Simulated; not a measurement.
## Pd-Rh stack of (111) layers: lattice stability ahead of a resistivity run

The plan: relax Pd-Rh stack of (111) layers, check its phonons, and, if the lattice is stable, compute its Eliashberg function and ρ(T).

Main program and level: unnamed code; DFT PBEsol, scalar-relativistic, plane waves, PAW; PAW set soft_1.

## 1. The structure

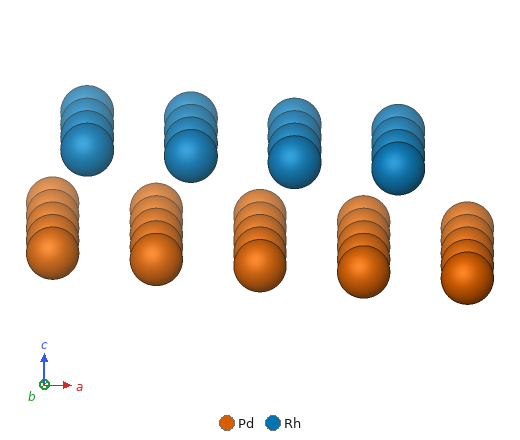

The starting structure, seen nearly edge on (palladium orange, rhodium blue). 4×4×1 cells are drawn. Some periodic images of atoms are drawn too.

The cell holds 2 atoms: 1 Pd and 1 Rh. Cell: a = 2.687 Å, b = 2.687 Å, c = 13.194 Å, α = 90.0°, β = 90.0°, γ = 120.0°. Vacuum lies along c.

## 2. Relaxation

The structure is brought to rest under this functional.

input.yaml

```yaml
crystal:
  lattice:
    - [2.68701, 0.0, 0.0]
    - [-1.3435, 2.32702, 0.0]
    - [0.0, 0.0, 13.19393]
  atoms:
    - { symbol: Pd, position: [0.0, 0.0, 0.41685833] }
    - { symbol: Rh, position: [0.33333333, 0.66666667, 0.58314167] }
  periodic: [true, true, false]
kpoints:
  mp_grid: { grid: [12, 12, 1] }
hamiltonian:
  xc: pbesol
  pseudopotentials: { kind: paw, paw: { folder: soft_1 }, xc_functional: pbe }
scf:
  occupations: { method: gaussian, width: 0.1 }
output:
  forces: true
  stress: true
  eigenvalues: true
relax:
  adjacent_minimum: "off"
  f_tol: 0.005
  max_steps: 80
  cell: { stress_2d_tol: 0.02 }
```

On the command line:

```sh
dft run input.yaml --threads 4 --pin off --max-ram 12288MiB --backend cpu --events-out ev --progress --plain --runs-dir out
```

Numbers of over 12 decimals in the logs are rounded to 6 here.

Log:

```text
Warning: crystal.periodic: the lattice vector that does not repeat stood 0.000° off the slab's normal, 13.194 Å along it as the deck builds it. The run solves the slab on a vector along the normal, 28.188 Å long, with every atom where it was (on the deck's vector they left 11.00 Å outside them, and the widest stretch free of ions among them is 2.19 Å). A fractional position that the run reports is one of the run's ce [...]
crystal.periodic: the lattice vector that does not repeat stood 0.000° off the slab's normal, 13.194 Å along it as the deck builds it. The run solves the slab on a vector along the normal, 28.188 Å long, with every atom where it was (on the deck's vector they left 11.00 Å outside them, and the widest stretch free of ions among them is 2.19 Å). A fractional position that the run reports is one of the run's cell, which [...]
Engine: dft, aarch64-unknown-linux-gnu
Pseudopotentials: kind: paw
Pseudopotential: Pd, paw, valence charge 18, recommended cutoff 420 eV (normal), soft_1/Pd.paw
Pseudopotential: Rh, paw, valence charge 17, recommended cutoff 420 eV (normal), soft_1/Rh.paw
Functional definition: PBEsol
  exchange = pbesol_x
  correlation = pbesol_c
Crystal: 2 atoms, lattice volume = 176.251 Å³
Basis set: ecut = 420 eV, 3497 PW (Γ), exchange–correlation on 36×36×384 points (8 copies of the dense FFT grid, shifted against one another)
Bands: 22, of which v1, the nominal top of the filled ones, is band 18 counted from 1 (17 counted from 0)
Symmetry: 6 space group operations
Space group: P3m1 (ITA 156), of the structure as read, at distance tolerance 5.6e-5 Å
k-points: 19 of 144 (time reversal used)
Non-local potential: Pd, projectors of the file, l = 0: 2, l = 1: 2, l = 2: 2, l = 3: 1
Non-local potential: Rh, projectors of the file, l = 0: 3, l = 1: 2, l = 2: 2, l = 3: 1
PAW form: soft (Blöchl's): semilocal exchange-correlation on the pseudo side does not see the compensation charge
PAW frozen core: Pd, regenerated for the run's functional, and the local potential with it (the file was generated under x = pbe(κ = 0.804, μ = 0.219515), c = pbe(β = 0.066725))
PAW frozen core: Rh, regenerated for the run's functional, and the local potential with it (the file was generated under x = pbe(κ = 0.804, μ = 0.219515), c = pbe(β = 0.066725))
PAW one-centre angular grid: Pd, 590 points (default); XC on 64 Gauss nodes
PAW one-centre angular grid: Rh, 590 points (default); XC on 64 Gauss nodes
Initial density: superposition of atomic densities (neutral atoms: chi_scale 0, normalization atom)
Initial wavefunctions: pseudopotential atomic-orbital guess
Functional: x = pbesol(κ = 0.804, μ = 0.123457), c = pbesol(β = 0.046)
SCF iter   1: F=—  HF=-13248.148325 eV  |F-HF|=—  |Δ(HF+E_count)|=         —  Δρ=1.16e-1  dr2=1.01e2  ethr=3.10e-3  ⟨swp⟩=13.5  Hψ=3412  notcnv=0
preconditioner: auto → LDOS  [metal: Δε(μ)=0.055 eV  Ē_g=6.738 eV  σ=0.100 eV  W_gap=0.29  n_scr=18 (ndim 8)  ℏωp=12.2 eV  f_vac=0.776  D(μ)=4.31/eV (n_scr^D=18)  β→1.0]
SCF iter   2: F=—  HF=-13246.125568 eV  |F-HF|=—  |Δ(HF+E_count)|=    2.02e0  Δρ=7.27e-2  dr2=9.37e0  ethr=3.10e-3  ⟨swp⟩=5.1  Hψ=1460  notcnv=0  defer=4
SCF iter   3: F=—  HF=-13243.752965 eV  |F-HF|=—  |Δ(HF+E_count)|=    2.37e0  Δρ=2.15e-2  dr2=1.99e0  ethr=3.10e-3  ⟨swp⟩=3.9  Hψ=1430  notcnv=0  defer=3
SCF iter   4: F=—  HF=-13243.751011 eV  |F-HF|=—  |Δ(HF+E_count)|=   1.95e-3  Δρ=9.20e-3  dr2=5.61e-1  ethr=3.10e-3  ⟨swp⟩=3.7  Hψ=889  notcnv=0  defer=2
SCF iter   5: F=—  HF=-13243.732102 eV  |F-HF|=—  |Δ(HF+E_count)|=   1.89e-2  Δρ=3.36e-3  dr2=1.74e-2  ethr=1.60e-3  ⟨swp⟩=3.0  Hψ=589  notcnv=0  defer=2
SCF iter   6: F=—  HF=-13243.739229 eV  |F-HF|=—  |Δ(HF+E_count)|=   7.13e-3  Δρ=2.08e-3  dr2=5.16e-3  ethr=4.97e-5  ⟨swp⟩=3.7  Hψ=1098  notcnv=0  defer=2
SCF iter   7: F=—  HF=-13243.738624 eV  |F-HF|=—  |Δ(HF+E_count)|=   6.05e-4  Δρ=6.36e-4  dr2=7.55e-4  ethr=1.47e-5  ⟨swp⟩=3.2  Hψ=925  notcnv=0  defer=2
SCF iter   8: F=—  HF=-13243.738573 eV  |F-HF|=—  |Δ(HF+E_count)|=   5.10e-5  Δρ=3.85e-4  dr2=1.83e-4  ethr=2.16e-6  ⟨swp⟩=3.8  Hψ=1083  notcnv=0  defer=2
SCF iter   9: F=—  HF=-13243.738562 eV  |F-HF|=—  |Δ(HF+E_count)|=   1.16e-5  Δρ=1.47e-4  dr2=8.13e-5  ethr=5.23e-7  ⟨swp⟩=1.9  Hψ=653  notcnv=0  defer=2
SCF iter  10: F=—  HF=-13243.738534 eV  |F-HF|=—  |Δ(HF+E_count)|=   2.78e-5  Δρ=3.72e-5  dr2=6.13e-6  ethr=2.32e-7  ⟨swp⟩=2.6  Hψ=710  notcnv=0  defer=2
SCF iter  11: F=—  HF=-13243.738535 eV  |F-HF|=—  |Δ(HF+E_count)|=   8.68e-7  Δρ=1.15e-5  dr2=4.94e-7  ethr=1.75e-8  ⟨swp⟩=3.7  Hψ=962  notcnv=0  defer=2
SCF iter  12: F=-13243.738535 eV  HF=-13243.738535 eV  |F-HF|=2.32e-8  |Δ(HF+E_count)|=   1.12e-7  Δρ=3.55e-6  dr2=2.49e-8  ethr=2.86e-10  ⟨swp⟩=17.1  Hψ=2913  notcnv=0
SCF 1 converged in 12 iterations: F = -13243.738535 eV  dr2 = 2.49e-8
  greatest PAW one-centre occupation: 0.999 electrons in one spin orbital (limit 2), on the Rh atom at site 1 (counted from 0), in its partial waves of l = 0
relax step   1: F+E_penalty+E_count = -13243.73853505 eV  Δ(F+E_penalty+E_count) = +0.000e0 eV  max|allowed force component| = 6.443e-2 eV/Å  Δτ_max = 0.0000 Å  P = -6.042 N/m  Ω = 176.251 Å³  fix = [c, alpha, beta]  reactions: c -0.000 N/m  (12 SCF iters, dr2 threshold 1.00e-7 eV, accepted)
Crystal: 2 atoms, lattice volume = 166.305 Å³
Basis set: ecut = 420 eV, 3329 PW (Γ), exchange–correlation on 36×36×384 points (8 copies of the dense FFT grid, shifted against one another)
Initial density: handed on by an earlier stage of this run
Initial wavefunctions: those handed on with the density
iter 1 solved again at ethr=1.73e-3 eV; its pass at ethr=3.10e-3 eV (dr2=6.06e-1 eV) is discarded
SCF iter   1: F=—  HF=-13243.826403 eV  |F-HF|=—  |Δ(HF+E_count)|=         —  Δρ=9.33e-3  dr2=6.07e-1  ethr=1.73e-3  ⟨swp⟩=1.5  Hψ=3240  notcnv=0
preconditioner: auto → LDOS  [metal: Δε(μ)=0.064 eV  Ē_g=7.173 eV  σ=0.100 eV  W_gap=0.33  n_scr=18 (ndim 8)  ℏωp=12.6 eV  f_vac=0.776  D(μ)=4.54/eV (n_scr^D=18)  β→1.0]
SCF iter   2: F=—  HF=-13243.809713 eV  |F-HF|=—  |Δ(HF+E_count)|=   1.67e-2  Δρ=4.42e-3  dr2=1.05e-1  ethr=1.73e-3  ⟨swp⟩=2.6  Hψ=535  notcnv=0
SCF iter   3: F=—  HF=-13243.807042 eV  |F-HF|=—  |Δ(HF+E_count)|=   2.67e-3  Δρ=2.83e-3  dr2=3.44e-2  ethr=3.00e-4  ⟨swp⟩=2.4  Hψ=606  notcnv=0
SCF iter   4: F=—  HF=-13243.805739 eV  |F-HF|=—  |Δ(HF+E_count)|=   1.30e-3  Δρ=5.05e-4  dr2=3.78e-4  ethr=9.84e-5  ⟨swp⟩=1.8  Hψ=492  notcnv=0
SCF iter   5: F=—  HF=-13243.806107 eV  |F-HF|=—  |Δ(HF+E_count)|=   3.67e-4  Δρ=2.84e-4  dr2=1.28e-4  ethr=1.08e-6  ⟨swp⟩=3.3  Hψ=1046  notcnv=0
[...]
SCF iter   1: F=—  HF=-13243.809306 eV  |F-HF|=—  |Δ(HF+E_count)|=         —  Δρ=1.98e-3  dr2=4.40e-3  ethr=1.32e-5  ⟨swp⟩=4.1  Hψ=2996  notcnv=0
preconditioner: auto → LDOS  [metal: Δε(μ)=0.005 eV  Ē_g=7.166 eV  σ=0.100 eV  W_gap=0.03  n_scr=18 (ndim 8)  ℏωp=12.5 eV  f_vac=0.775  D(μ)=5.76/eV (n_scr^D=22)  β→1.0]
SCF iter   2: F=—  HF=-13243.809915 eV  |F-HF|=—  |Δ(HF+E_count)|=   6.09e-4  Δρ=1.31e-3  dr2=8.46e-3  ethr=1.26e-5  ⟨swp⟩=3.2  Hψ=950  notcnv=0
SCF iter   3: F=—  HF=-13243.808388 eV  |F-HF|=—  |Δ(HF+E_count)|=   1.53e-3  Δρ=2.92e-4  dr2=3.31e-4  ethr=1.26e-5  ⟨swp⟩=3.1  Hψ=883  notcnv=0
SCF iter   4: F=—  HF=-13243.808417 eV  |F-HF|=—  |Δ(HF+E_count)|=   2.88e-5  Δρ=1.61e-4  dr2=1.42e-4  ethr=9.46e-7  ⟨swp⟩=3.2  Hψ=861  notcnv=0
SCF iter   5: F=—  HF=-13243.808413 eV  |F-HF|=—  |Δ(HF+E_count)|=   3.76e-6  Δρ=7.01e-5  dr2=6.01e-5  ethr=4.05e-7  ⟨swp⟩=2.2  Hψ=582  notcnv=0
SCF iter   6: F=—  HF=-13243.808414 eV  |F-HF|=—  |Δ(HF+E_count)|=   1.69e-6  Δρ=3.62e-5  dr2=4.34e-6  ethr=1.72e-7  ⟨swp⟩=1.6  Hψ=526  notcnv=0
SCF iter   7: F=—  HF=-13243.808415 eV  |F-HF|=—  |Δ(HF+E_count)|=   4.03e-7  Δρ=1.44e-5  dr2=5.79e-7  ethr=1.24e-8  ⟨swp⟩=2.7  Hψ=750  notcnv=0
SCF iter   8: F=-13243.808415 eV  HF=-13243.808415 eV  |F-HF|=1.12e-7  |Δ(HF+E_count)|=   3.78e-7  Δρ=9.32e-6  dr2=1.92e-7  ethr=5.71e-10  ⟨swp⟩=13.3  Hψ=2624  notcnv=0
SCF 3 converged in 8 iterations: F = -13243.808415 eV  dr2 = 1.92e-7
relax step   3: F+E_penalty+E_count = -13243.80841511 eV  Δ(F+E_penalty+E_count) = -2.333e-3 eV  max|allowed force component| = 1.197e-1 eV/Å  Δτ_max = 0.0235 Å  P = -0.230 N/m  Ω = 166.813 Å³  energy of the carried Pulay correction = +6.360e-4 eV  fix = [c, alpha, beta]  reactions: c -0.000 N/m  (8 SCF iters, dr2 threshold 2.00e-7 eV, accepted)
[...]
relax step   4: F+E_penalty+E_count = -13243.80956454 eV  Δ(F+E_penalty+E_count) = -1.149e-3 eV  max|allowed force component| = 5.205e-3 eV/Å  Δτ_max = 0.0096 Å  P = -0.066 N/m  Ω = 166.974 Å³  energy of the carried Pulay correction = +6.248e-4 eV  fix = [c, alpha, beta]  reactions: c -0.000 N/m  (7 SCF iters, dr2 threshold 2.00e-7 eV, accepted)
[...]
relax step   5: F+E_penalty+E_count = -13243.80957457 eV  Δ(F+E_penalty+E_count) = -1.002e-5 eV  max|allowed force component| = 7.364e-5 eV/Å  Δτ_max = 0.0002 Å  P = -0.001 N/m  Ω = 166.913 Å³  energy of the carried Pulay correction = +6.291e-4 eV  fix = [c, alpha, beta]  reactions: c -0.000 N/m  (6 SCF iters, dr2 threshold 7.41e-9 eV, accepted)
Initial wavefunctions: pseudopotential atomic-orbital guess (no wavefunctions were taken with the density)
iter 1 solved again at ethr=2.03e-6 eV; its pass at ethr=3.10e-3 eV (dr2=7.10e-4 eV) is discarded
SCF iter   1: F=—  HF=-13243.808756 eV  |F-HF|=—  |Δ(HF+E_count)|=         —  Δρ=6.34e-5  dr2=1.29e-6  ethr=2.03e-6  ⟨swp⟩=5.1  Hψ=5100  notcnv=0
eigensolver tolerance schedule: the retry pair's looser diagonalisation over-reported the residual by 547.73 of it (diagonalisation noise at 0.56 of the residual, at the tolerance the schedule requests for it); recorded, not acted on — ethr = c·dr2/N_el stays at c = 1.0e-1
preconditioner: auto → LDOS  [metal: Δε(μ)=0.009 eV  Ē_g=7.207 eV  σ=0.100 eV  W_gap=0.05  n_scr=18 (ndim 8)  ℏωp=12.5 eV  f_vac=0.776  D(μ)=5.78/eV (n_scr^D=22)  β→1.0]
SCF iter   2: F=—  HF=-13243.808756 eV  |F-HF|=—  |Δ(HF+E_count)|=   4.21e-7  Δρ=2.92e-5  dr2=1.15e-6  ethr=3.70e-9  ⟨swp⟩=5.1  Hψ=1393  notcnv=0
SCF iter   3: F=—  HF=-13243.808756 eV  |F-HF|=—  |Δ(HF+E_count)|=   2.76e-7  Δρ=7.46e-6  dr2=1.24e-7  ethr=3.29e-9  ⟨swp⟩=2.9  Hψ=861  notcnv=0
SCF iter   4: F=—  HF=-13243.808756 eV  |F-HF|=—  |Δ(HF+E_count)|=   2.40e-8  Δρ=2.10e-6  dr2=1.14e-8  ethr=3.54e-10  ⟨swp⟩=3.7  Hψ=996  notcnv=0
SCF iter   5: F=—  HF=-13243.808756 eV  |F-HF|=—  |Δ(HF+E_count)|=   1.54e-8  Δρ=4.48e-7  dr2=2.02e-10  ethr=3.25e-11  ⟨swp⟩=3.3  Hψ=882  notcnv=0
SCF iter   6: F=—  HF=-13243.808756 eV  |F-HF|=—  |Δ(HF+E_count)|=   3.31e-9  Δρ=1.57e-7  dr2=1.97e-11  ethr=1.00e-12  ⟨swp⟩=3.7  Hψ=972  notcnv=0
SCF iter   7: F=—  HF=-13243.808756 eV  |F-HF|=—  |Δ(HF+E_count)|=   1.43e-9  Δρ=5.70e-8  dr2=2.01e-11  ethr=1.00e-12  ⟨swp⟩=15.2  Hψ=3354  notcnv=0
SCF iter   8: F=—  HF=-13243.808756 eV  |F-HF|=—  |Δ(HF+E_count)|=  2.06e-10  Δρ=4.23e-8  dr2=1.50e-11  ethr=1.00e-12  ⟨swp⟩=1.1  Hψ=419  notcnv=0
SCF iter   9: F=—  HF=-13243.808756 eV  |F-HF|=—  |Δ(HF+E_count)|=  3.46e-11  Δρ=1.81e-8  dr2=2.86e-12  ethr=1.00e-12  ⟨swp⟩=1.0  Hψ=418  notcnv=0
SCF iter  10: F=-13243.808756 eV  HF=-13243.808756 eV  |F-HF|=4.18e-11  |Δ(HF+E_count)|=  1.64e-11  Δρ=5.12e-9  dr2=1.40e-13  ethr=1.00e-12  ⟨swp⟩=8.4  Hψ=2199  notcnv=0
SCF 6 converged in 10 iterations: F = -13243.808756 eV  dr2 = 1.40e-13
relax step   6: F+E_penalty+E_count = -13243.80875568 eV  Δ(F+E_penalty+E_count) = +8.189e-4 eV  max|allowed force component| = 3.034e-4 eV/Å  Δτ_max = 0.0000 Å  P = +0.018 N/m  Ω = 166.913 Å³  fix = [c, alpha, beta]  reactions: c +0.000 N/m  stress off target by 1.79e-2 N/m on what of the cell is left free  SCF on the basis re-selected at this cell (its energy is not comparable with the rows above)  (10 SCF iters)
basis re-selected at this cell: Δ(F+E_penalty+E_count) = +8.189e-4 eV, ΔP = +0.018 N/m vs the last step (what re-selecting the basis moved, of the pressure what is left beyond the Pulay correction that the steps carried, after the strain that the cell walked since its last selection, with what the two solves' SCF thresholds leave and, on support functions, any second-order correction that the steps lacked; it is no m [...]
SCF converged after 10 iterations
Free energy (F): -13243.808756 eV
Harris-Foulkes:  -13243.808756 eV  (|F-HF|=4.18e-11)
Internal energy: -13243.779858 eV  (E = F + TS)
E sigma→0 (E₀):  -13243.794307 eV
Entropy (-TS):   -0.028897 eV (-14.449 meV/atom)
Fermi energy:    -5.290099 eV
--- Per-component energies (eV) ---
  E_band       = -1140.187407
  E_kinetic    = 985.502054
  E_local      = -109420.982914  (includes V_loc(G=0)·N_el)
  E_nonlocal   = 674.390440
  E_hartree    = 53881.692142
  E_xc         = -336.830913
  E_vxc        = -425.388030  (∫ρ·V_xc dr)
  E_paw        = -7285.953624  (= ΣΔE_a)
  E_vpaw       = -717.093562  (= ΣTr[D̂ρ^β])
  E_aug_tail   = 0.000306  (compensation charges beyond the density's cutoff)
  E_ewald      = 48257.823925
  E_core_change = 0.578726  (= ΣΔE_core)
  E_smearing   = -0.028897  (= −TS)
  E_closure    = 0.000000  (closes the sum)
  Σ components = -13243.808756   (vs F -13243.808756, Δ=0.00e0)
--- Forces (eV/Å), atoms counted from 1 ---
  atom   1  Pd    -0.00000000     0.00000000    -0.00030332
  atom   2  Rh     0.00000000    -0.00000000     0.00030344
  max |Σ_I F_I| component: 1.27e-7 eV/Å
--- 2D stress c σ (N/m, compression-positive) ---
        0.017868       0.000000      -0.000000
        0.000000       0.017868       0.000000
       -0.000000       0.000000       0.000000
  P = ½ c Tr σ = 0.0179 N/m
--- Band table (eV; the first three rows and the last of 19) ---
  k-point 0: bands = [... 14 lower, -7.8472, -6.3878, -6.2245, -6.2245, -5.0451, -5.0451, -4.3464, -0.2014]
  k-point 1: bands = [... 14 lower, -7.6588, -6.8898, -6.2805, -6.0465, -5.4627, -5.0638, -3.4079, -0.0034]
  k-point 2: bands = [... 14 lower, -7.4443, -7.1664, -6.6163, -6.3712, -5.1194, -4.9290, -2.0842, 0.5831]
  k-point 18: bands = [... 14 lower, -7.8238, -6.6016, -5.8700, -5.3996, 2.6562, 2.6611, 2.8886, 4.6154]
--- Relaxed structure (5 steps of the walk, 5 accepted, 1 SCFs on fresh bases) ---
  F+E_penalty+E_count = -13243.80875568 eV   max|allowed force component| = 3.034e-4 eV/Å   (the final SCF, on the basis selected at the relaxed cell)
  cell:  # Å, volume = 166.9127 Å³
    - [2.614859, -2.8092366528504546e-6, 0]
    - [-1.307427, 2.264536, 0]
    - [0, 0, 28.187861]
  atoms:
    - { symbol: Pd, position: [2.6625740055321894e-19, 3.674117583164288e-17, 0.193932] }
    - { symbol: Rh, position: [0.333333, 0.666667, 0.274140] }
```

The job ended after 16 s (4 threads of Arm Neoverse V2, shared host; peak memory 0.48 GiB).

Relaxation path:

```
step  energy less that of the first step (eV)  largest force component (eV/Å)  volume (Å³)
   1                                   0.0000                          0.0644       176.25
   2                                  -0.0675                          0.2100       166.31
   3                                  -0.0699                          0.1197       166.81
   4                                  -0.0710                          0.0052       166.97
   5                                  -0.0710                          0.0001       166.91
  6*                                  -0.0702                          0.0003       166.91
```

Relaxation steps marked * repeat the geometry before them on a plane-wave basis chosen anew for their cell, so energy and pressure can jump there.

The run keeps the 6 symmetry operations that it works with, so distortions that break them were not tested.

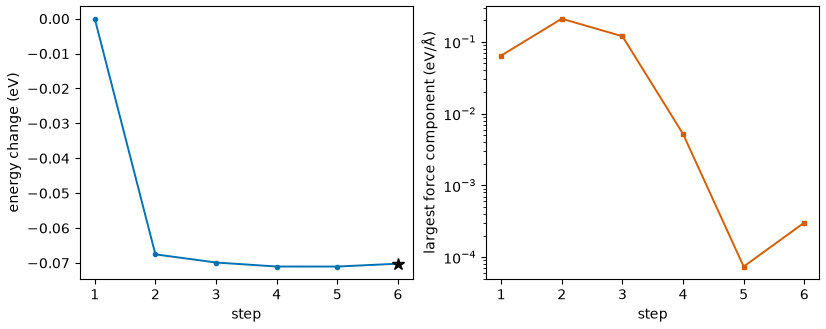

Energy and largest force along the relaxation. Stars mark steps on a basis chosen anew.

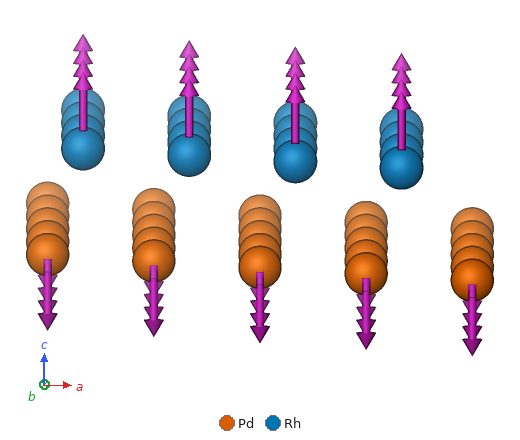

Displacements in the relaxation, exaggerated, measured against the changing cell; the longest in the cell stands for 0.03 Å. 4×4×1 cells are drawn. Some periodic images of atoms are drawn too.

```
cell as run  before  after  change
      a (Å)   2.687  2.615  -2.7 %
      b (Å)   2.687  2.615  -2.7 %
```

The atoms that moved most (Å, along periodic axes as changes of fractional coordinates times the final cell, across vacuum about the mean position):

```
atom     dx     dy      dz  length
 Pd1  0.000  0.000  -0.033   0.033
 Rh2  0.000  0.000   0.033   0.033
```

The relaxed structure:

```
Pd Rh
1.0
     2.61486    0.00000    0.00000
    -1.30743    2.26454    0.00000
     0.00000    0.00000   28.18786
Pd Rh
1 1
Cartesian
  0.0000 0.0000 5.4665
  0.0000 1.5097 7.7274
```

This step gave:

- metallic on mesh: yes
- gap on the k-mesh: 0 eV

The relaxation ends with a largest force component of 3.0e-4 eV/Å.

## 3. Relaxing tightly for phonons

Residual forces and stress shift phonon frequencies, so the cell is relaxed again, with tight thresholds and the mesh and smearing of this input.

input.yaml, the sections that differ from step 2:

```yaml
crystal:
  lattice:
    - [2.6148593437, -2.8092e-06, 0.0]
    - [-1.307427239, 2.2645360236, 0.0]
    - [0.0, 0.0, 28.1878614963]
  atoms:
    - { symbol: Pd, position: [0.0, 0.0, 0.1939315314] }
    - { symbol: Rh, position: [0.3333333333, 0.6666666667, 0.2741398049] }
  periodic: [true, true, false]
scf:
  occupations: { method: methfessel_paxton, width: 0.2 }
relax:
  adjacent_minimum: "off"
  f_tol: 0.001
  max_steps: 60
  cell: { stress_2d_tol: 0.002 }
# kpoints, hamiltonian, output: as in step 2
```

Log:

```text
[the first part of the log is left out]
  E_xc         = -336.836553
  E_vxc        = -425.395487  (∫ρ·V_xc dr)
  E_paw        = -7285.957314  (= ΣΔE_a)
  E_vpaw       = -717.101066  (= ΣTr[D̂ρ^β])
  E_aug_tail   = 0.000305  (compensation charges beyond the density's cutoff)
  E_ewald      = 48268.152201
  E_core_change = 0.578726  (= ΣΔE_core)
  E_smearing   = -0.011394  (= −TS)
  E_closure    = -0.000000  (closes the sum)
  Σ components = -13243.799180   (vs F -13243.799180, Δ=0.00e0)
--- Forces (eV/Å), atoms counted from 1 ---
[...]
0.000957       0.000000       0.000000
        0.000000       0.000957      -0.000000
        0.000000      -0.000000       0.000000
  P = ½ c Tr σ = 0.0010 N/m
--- Band table (eV; the first three rows and the last of 19) ---
[...]
--- Relaxed structure (3 steps of the walk, 3 accepted, 1 SCFs on fresh bases) ---
[...]
cell:  # Å, volume = 166.8711 Å³
    - [2.614534, -2.8088566934039185e-6, 0]
    - [-1.307264, 2.264254, 0]
    - [0, 0, 28.1878614963]
  atoms:
    - { symbol: Pd, position: [0, -3.700743415524895e-17, 0.193922] }
    - { symbol: Rh, position: [0.333333, 0.666667, 0.274150] }
```

Elapsed: 11 s, on 4 threads; peak memory 0.46 GiB; 40 s of CPU time.

Little changed from the start: no atom moved by 0.005 Å and no cell edge by 0.1 %.

[end of part 1 of 2]

[Logs are printed without paths, hosts, clocks, repeated set-up lines and the standing remarks that a program may print on its own settings, such as how far it seeks lower states.]

[Hosts, paths, dates, database ids (printed as entryN), source tags and the programs' standing remarks are cut or masked in the printed files.]
